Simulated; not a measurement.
# 2H-ScCl2 monolayer in a perpendicular field, part 3 of 3

What dipole does a perpendicular field induce in the 2H-ScCl2 monolayer, and does the gap follow? A positive field points along +c.

Plane-wave DFT, PBE-D3(BJ), built-in PAW.

So far, gap along the path (eV): step 3 (atoms held, field 0) 0.129; step 4 (field 0.1 V/Å) 0.129; step 5 (field -0.1 V/Å) 0.129; step 6 (field 0.5 V/Å) 0.132.

### 7. Single point, field -0.3 V/Å

input.yaml

```yaml
crystal:
  lattice:
    - [3.4792177742, 0.0, 0.0]
    - [-1.7396088871, 3.0130909777, 0.0]
    - [0.0, 0.0, 21.2589735862]
  atoms:
    - { symbol: Cl, position: [0.3333333333, 0.6666666667, 0.4233506365], spin: 0.01 }
    - { symbol: Sc, position: [0.0, 0.0, 0.5], spin: 0.51 }
    - { symbol: Cl, position: [0.3333333333, 0.6666666667, 0.5766493635], spin: 0.01 }
magnetization:
  spin_polarized: true
kpoints:
  mp_grid: { grid: [18, 18, 1] }
  band_path:
    path: [[0, 0, 0], [0.5, 0, 0], [0.33333333, 0.33333333, 0], [0, 0, 0]]
    npoints: 16
hamiltonian:
  xc: pbe
  dispersion: d3bj
scf:
  occupations: { method: fermi_dirac, width: 0.05 }
  convergence: { dr2_threshold: 1.0e-10 }
efield:
  axis: 3
  dipole_correction: true
  ramp_position: 0.97
  ramp_width: 0.06
  amplitude: -0.3
output:
  dos: { projected: true, e_range: [-6, 5] }
  bader: true
  write_potential: true
  write_density: true
  volumetric_format: npy
  elf: true
```

Run with:

```sh
$ dft run input.yaml --threads 2 --pin off --max-ram 3072MiB --backend cpu --events-out ev --progress --plain --runs-dir out
```

Numbers of over 12 decimals in the logs are rounded to 6 here.

Output:

```text
[...]
Crystal: 3 atoms, lattice volume = 222.862 Å³
Basis set: ecut = 420 eV, 4325 PW (Γ)
Bands: 17, of which v1, the nominal top of the filled ones, is band 13 counted from 1 (12 counted from 0)
Symmetry: 6 space group operations
k-points: 37 of 324 (time reversal used)
[...]
Starting moments: Σ|m| = 0.53 μB on 3 of 3 sites
[...]
k-point 36 ↓: bands = [... 9 lower, -6.4434, -6.0704, -5.1844, 0.3054, 1.5515, 1.8554, 2.2389, 2.3226]
--- Bader charges: 3 sites ---
  site symbol  charge [e]  shift [e]    m [muB]
     0     Cl     -0.7351     0.0003     0.1206
     1     Sc      1.4907     0.0005     0.7391
     2     Cl     -0.7555     0.0003     0.1240
  estimated error of the sums over rays = 3.9e-4 e
[key lines of the parts left out:]
SCF converged after 14 iterations
Magnetization: 0.9837 μB (12.9918 up, 12.0082 down)
Free energy (F): -4301.155064 eV
Fermi energy:    -0.584767 eV
Dipole field:    D = -0.063377 V/Å  (p = -0.078056 e·Å, saw-weighted, corrected)
```

Elapsed: 19 s, on 2 threads of Intel Xeon 6975P-C (Granite Rapids), shared host; peak memory 0.75 GiB.

The dipole is -0.0781 e·Å, and the gap 0.130 eV.

### 8. Response, atoms held

This step: plane-wave DFT, PBE-D3(BJ), built-in PAW; response to a field along the normal, atoms held.

The dipoles give the slope, and the difference of two potentials shows where the field is screened.

This step gave:

| Property | Result |
| --- | --- |
| equivalent conductor thickness p/(ε₀AE) | 4.489 Å |
| distance between the outer atoms | 3.259 Å |

Dipole of the cell against applied field:

```csv
applied field (V/Å),dipole of the cell (e·Å)
-0.300,-0.0781
-0.100,-0.0260
0.000,1.7e-7
0.100,0.0260
0.500,0.130
```

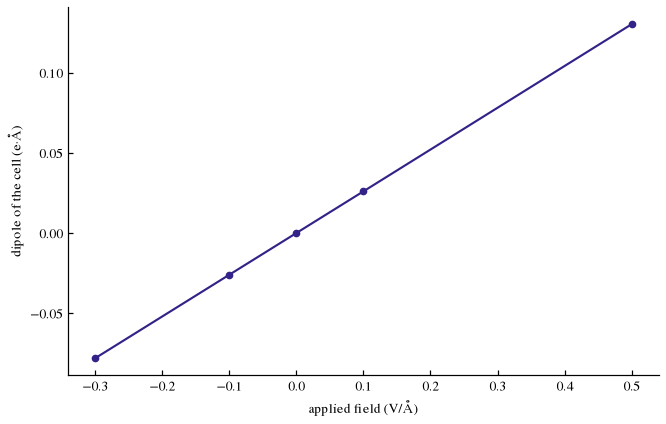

Dipole of the cell against applied field.

The total moment stays at 0.984 μB for applied field from -0.3 to 0.5 V/Å.

Local field over the applied field, running mean. From the potentials at -0.1 and 0.1 V/Å; running mean over 2.5 Å. Local field over applied field against z:

```csv
z (Å),local field over applied field
5,0.998
6,0.984
7,0.872
8,0.566
9,0.267
10,0.177
11,0.177
12,0.222
13,0.476
14,0.807
15,0.971
16,0.997
17,1.000
```

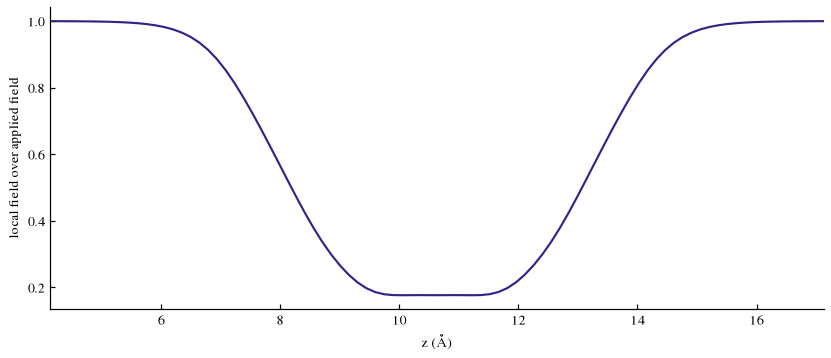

Local field over applied field against z.

Electrons, planar mean, per unit field. The induced electron density by z:

```csv
z (Å),induced electron density (e/Å³ per V/Å)
5,5.8e-6
6,6.4e-5
7,6.5e-4
8,0.00349
9,0.00104
10,-0.00115
11,3.2e-4
12,-4.4e-4
13,-0.00364
14,-0.00111
15,-1.2e-4
16,-1.1e-5
17,-1.1e-6
```

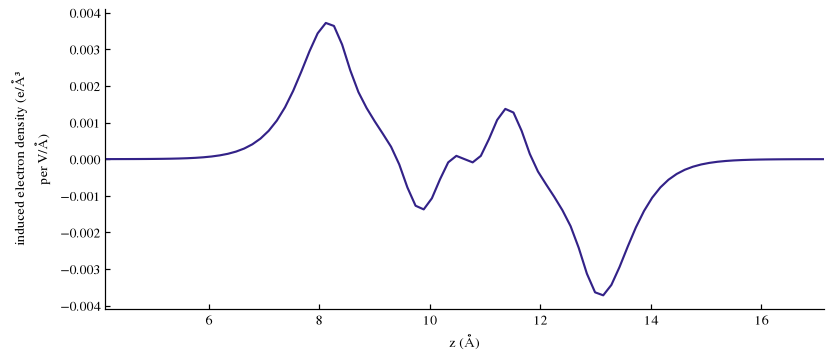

Induced electron density against z.

By hand: between -0.1 and 0.1 V/Å the dipole changes by 0.05201 e·Å, a slope of 0.2601 e·Å²/V. A perfect conductor of thickness t has p = ε₀AEt, so t = 180.95 × 0.2601 / 10.483 = 4.49 Å (e/ε₀ = 180.95 V·Å, A in Å²).

The induced dipole is that of a conductor 4.49 Å thick.

### 9. A changed input

This step: plane-wave DFT, PBE-D3(BJ), built-in PAW.

A run with a changed input: it repeats the earlier run at 0.1 V/Å with kpoints.mp_grid.grid from [18, 18, 1] to [6, 6, 1] and scf.n_extra_bands to 1.

Edit input.yaml of step 7 so:

```diff
@@ -12,3 +12,3 @@
 kpoints:
-  mp_grid: { grid: [18, 18, 1] }
+  mp_grid: { grid: [6, 6, 1] }
   band_path:
@@ -22,2 +22,3 @@
   convergence: { dr2_threshold: 1.0e-10 }
+  n_extra_bands: 1
 efield:
@@ -27,6 +28,4 @@
   ramp_width: 0.06
-  amplitude: -0.3
+  amplitude: 0.1
 output:
-  dos: { projected: true, e_range: [-6, 5] }
-  bader: true
   write_potential: true
@@ -34,2 +33 @@
   volumetric_format: npy
-  elf: true
```

Output:

```text
Warning: the band count 14 (scf.n_extra_bands) hosts the net moment |M| = 0.5300 μB (N_el = 25) but caps the reachable moment at 2·n_bands − N_el = 3.0000 μB, below the 17 bands that the automatic rule leaves for it — a moment growing past the seed, or the majority channel's smearing tail, pins there with fewer empty majority states than that count leaves; raise or omit scf.n_extra_bands unless the cap is intended
[...]
Crystal: 3 atoms, lattice volume = 222.862 Å³
Basis set: ecut = 420 eV, 4325 PW (Γ)
Bands: 14, of which v1, the nominal top of the filled ones, is band 13 counted from 1 (12 counted from 0)
Symmetry: 6 space group operations
k-points: 7 of 36 (time reversal used)
[...]
Starting moments: Σ|m| = 0.53 μB on 3 of 3 sites
[...]
SCF iter   1: F=—  HF=-4300.027523 eV  |F-HF|=—  |Δ(HF+E_count)|=         —  Δρ=8.00e-3 (↑8.00e-3 ↓7.14e-3)  dr2=8.99e-1  dr2_m=2.17e-2  M=0.389 μB ∫|m|=0.400 μB  β_m=1.00  ethr=3.10e-3  p=0.030 e·Å  D=2.42e-2 V/Å  ΔV_dip=-0.51 eV  dr2_dipole=1.09e-4  V_vac-E_F(+/−)=5.73/4.35 eV  ⟨swp⟩=6.6  Hψ=1158  notcnv=0
[...]
SCF iter  16: F=-4301.144807 eV  HF=-4301.144807 eV  |F-HF|=2.36e-11  |Δ(HF+E_count)|=  1.55e-11  Δρ=2.70e-8 (↑2.70e-8 ↓2.55e-8)  dr2=2.26e-12  dr2_m=1.24e-13  M=0.976 μB ∫|m|=1.009 μB  ethr=1.00e-12  p=0.026 e·Å  D=2.11e-2 V/Å  ΔV_dip=-0.45 eV  dr2_dipole=3.21e-15  V_vac-E_F(+/−)=4.82/3.38 eV  ⟨swp⟩=1.3  Hψ=507  notcnv=0
SCF 1 converged in 16 iterations: F = -4301.144807 eV  dr2 = 2.26e-12
[...]
this state was not tested for a lower state beside it, because the mixer in use, unlike msr1, does not test its closes by its own steps (another_mixer; see scf.mixing.algorithm and scf.lower_state_search)
[...]
SCF converged after 16 iterations
Magnetization: 0.9761 μB (12.9880 up, 12.0120 down)
Absolute magnetization: 1.0081 μB (∫|ρ↑−ρ↓|, with the PAW one-centre terms)
[...]
Per-site moments (μB) at R_I (Å): [(0.014772, 1.066950), (0.505324, 1.066950), (0.014629, 1.066950)]
Free energy (F): -4301.144807 eV
[...]
Internal energy: -4301.141448 eV  (E = F + TS)
E sigma→0 (E₀):  -4301.143127 eV
Entropy (-TS):   -0.003359 eV (-1.120 meV/atom)
Fermi energy:    -0.583188 eV
Dipole field:    D = 0.021107 V/Å  (p = 0.025995 e·Å, saw-weighted, corrected)
Work function:   not extracted (applied field tilts the vacuum); planar V_es + V_field profile in the machine report
[...]
--- Band table (eV; the first three rows and the last of 14) ---
  k-point 0 ↑: bands = [... 9 lower, -5.0833, -4.7341, -4.7341, -0.6057, 0.4412]
  k-point 1 ↑: bands = [... 9 lower, -5.1282, -5.1095, -4.9658, -0.8913, 0.5145]
  k-point 2 ↑: bands = [... 9 lower, -5.3778, -5.2123, -5.1672, -1.3937, 0.9844]
  k-point 6 ↓: bands = [... 9 lower, -6.4343, -6.0754, -5.1863, 0.3076, 1.5492]
```

Run time: 4 s. Hardware: 2 threads; peak memory 0.56 GiB.

```csv
quantity,this run,earlier run,difference
dipole along the normal (e·Å),0.02600,0.02601,-1.1e-5
gap along the path (eV),0.1226,0.129,-0.0064
total moment (μB),0.9761,0.9836,-0.0075
```

Nothing in the table moves by 0.01 in its unit (for the dipole 0.5 % and 5e-5 e·Å). The run took 16 SCF cycles against 14.

The change did no harm here.

### 10. A changed input: efield.ramp_width = 0.04

Another changed input: it repeats the earlier run at 0.1 V/Å with efield.ramp_width from 0.06 to 0.04.

Edit input.yaml of step 9 so:

```diff
@@ -12,3 +12,3 @@
 kpoints:
-  mp_grid: { grid: [6, 6, 1] }
+  mp_grid: { grid: [18, 18, 1] }
   band_path:
@@ -22,3 +22,2 @@
   convergence: { dr2_threshold: 1.0e-10 }
-  n_extra_bands: 1
 efield:
@@ -27,3 +26,3 @@
   ramp_position: 0.97
-  ramp_width: 0.06
+  ramp_width: 0.04
   amplitude: 0.1
```

Output:

```text
[...]
Crystal: 3 atoms, lattice volume = 222.862 Å³
Basis set: ecut = 420 eV, 4325 PW (Γ)
Bands: 17, of which v1, the nominal top of the filled ones, is band 13 counted from 1 (12 counted from 0)
Symmetry: 6 space group operations
k-points: 37 of 324 (time reversal used)
[...]
Starting moments: Σ|m| = 0.53 μB on 3 of 3 sites
[...]
SCF iter   1: F=—  HF=-4300.106666 eV  |F-HF|=—  |Δ(HF+E_count)|=         —  Δρ=8.04e-3 (↑8.04e-3 ↓7.77e-3)  dr2=9.52e-1  dr2_m=3.85e-2  M=0.237 μB ∫|m|=0.247 μB  β_m=0.54  ethr=3.10e-3  p=0.030 e·Å  D=2.42e-2 V/Å  ΔV_dip=-0.51 eV  dr2_dipole=1.01e-4  V_vac-E_F(+/−)=5.68/4.30 eV  ⟨swp⟩=7.8  Hψ=7756  notcnv=0
[...]
SCF iter  14: F=-4301.144659 eV  HF=-4301.144659 eV  |F-HF|=2.36e-11  |Δ(HF+E_count)|=  3.06e-10  Δρ=4.77e-8 (↑4.77e-8 ↓4.18e-8)  dr2=1.15e-11  dr2_m=1.93e-12  M=0.984 μB ∫|m|=1.017 μB  ethr=1.00e-12  p=0.026 e·Å  D=2.11e-2 V/Å  ΔV_dip=-0.45 eV  dr2_dipole=2.31e-14  V_vac-E_F(+/−)=4.82/3.38 eV  ⟨swp⟩=1.8  Hψ=4160  notcnv=0
SCF 1 converged in 14 iterations: F = -4301.144659 eV  dr2 = 1.15e-11
[...]
SCF converged after 14 iterations
Magnetization: 0.9836 μB (12.9918 up, 12.0082 down)
Absolute magnetization: 1.0157 μB (∫|ρ↑−ρ↓|, with the PAW one-centre terms)
[...]
Per-site moments (μB) at R_I (Å): [(0.014982, 1.066950), (0.509228, 1.066950), (0.014851, 1.066950)]
Free energy (F): -4301.144659 eV
[...]
Internal energy: -4301.141792 eV  (E = F + TS)
E sigma→0 (E₀):  -4301.143225 eV
Entropy (-TS):   -0.002867 eV (-0.956 meV/atom)
Fermi energy:    -0.565076 eV
Dipole field:    D = 0.021115 V/Å  (p = 0.026006 e·Å, saw-weighted, corrected)
Work function:   not extracted (applied field tilts the vacuum); planar V_es + V_field profile in the machine report
[...]
--- Band table (eV; the first three rows and the last of 74) ---
  k-point 0 ↑: bands = [... 9 lower, -5.0686, -4.7189, -4.7189, -0.5936, 0.4539, 0.4539, 1.0492, 1.0492]
  k-point 1 ↑: bands = [... 9 lower, -5.0712, -4.7860, -4.7484, -0.6246, 0.4516, 0.4712, 1.0337, 1.0831]
  k-point 2 ↑: bands = [... 9 lower, -5.0794, -4.9549, -4.8310, -0.7214, 0.4650, 0.5249, 1.0151, 1.1770]
  k-point 36 ↓: bands = [... 9 lower, -6.4184, -6.0596, -5.1703, 0.3249, 1.5709, 1.8755, 2.2599, 2.3407]
```

Elapsed: 13 s, on 2 threads; peak memory 0.75 GiB; 25 s of CPU time.

This step gave:

| Quantity | Value |
| --- | --- |
| energy at zero smearing | -4301.1432 eV |
| total moment | 0.9836 μB |
| site moments | 0.01498, 0.5092, 0.01485 μB |
| dipole along the normal | 0.02601 e·Å |
| gap along the path | 0.129 eV |
| gap, the smaller of path and mesh | 0.129 eV |

Deep bands are left out, so band numbers here count from the lowest band kept and differ from the log's. The electronic bands at the labelled points (eV, zero at the Fermi level of the run, which the smearing sets inside the gap; # counts the bands kept):

```csv
point,up #7,up #8,up #9,up #10,down #7,down #8,down #9,down #10
Γ,-0.03,1.02,1.02,1.61,0.83,1.68,1.68,1.87
M,-0.95,1.95,2.03,2.10,0.10,2.38,2.68,2.71
K,-0.22,1.31,2.19,2.22,0.89,2.14,2.44,2.83
Γ,-0.03,1.02,1.02,1.61,0.83,1.68,1.68,1.87
```

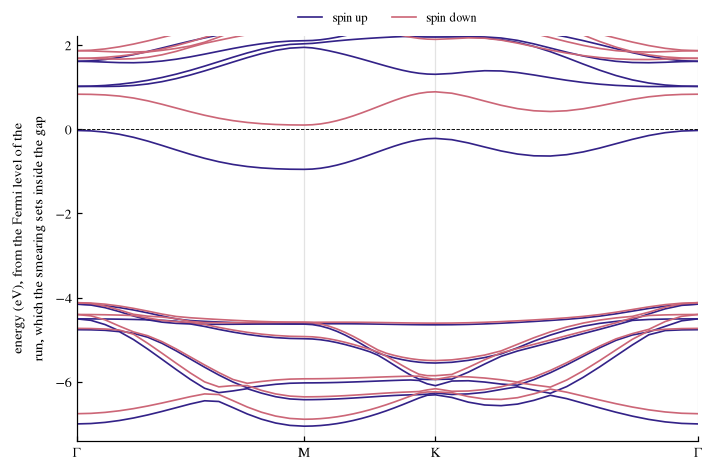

Electronic bands along the path; the two colours are the two spins.

```csv
quantity,this run,earlier run,difference
dipole along the normal (e·Å),0.02601,0.02601,-3.4e-7
gap along the path (eV),0.129,0.129,0
total moment (μB),0.9836,0.9836,-8.1e-9
```

Nothing in the table moves by 0.01 in its unit (for the dipole 0.5 % and 5e-5 e·Å).

### 11. Summary of results

```yaml
gap_without_field: 0.129 eV
ionisation_energy_upper_face: 4.14 eV
electron_affinity_upper_face: 4.01 eV
equivalent_conductor_thickness_atoms_held: 4.49 Å
```

In words: The induced dipole equals that of a perfect conductor 4.49 Å thick, while the outer atoms lie 3.26 Å apart; an out-of-plane ε follows only once a thickness t is chosen, by 1 − 1/ε = 4.49 Å / t. The gap stays within 0.01 eV of 0.13 eV over the fields run, up to 0.5 V/Å in size. Semilocal functionals give gaps that are too small, and excitons are not included. The magnetic order is the one reached from the typed start; other orders were not compared.

[Logs are printed without paths, hosts, clocks, repeated set-up lines and the standing remarks that a program may print on its own settings, such as how far it seeks lower states.]

[Hosts, paths, dates, database ids (printed as entryN), source tags and the programs' standing remarks are cut or masked in the printed files.]

[Maps of the electrostatic potential energy from the program leave out the sawtooth potential of an applied field or a dipole correction, so their vacuum need not be flat; planar profiles and work functions include it.]
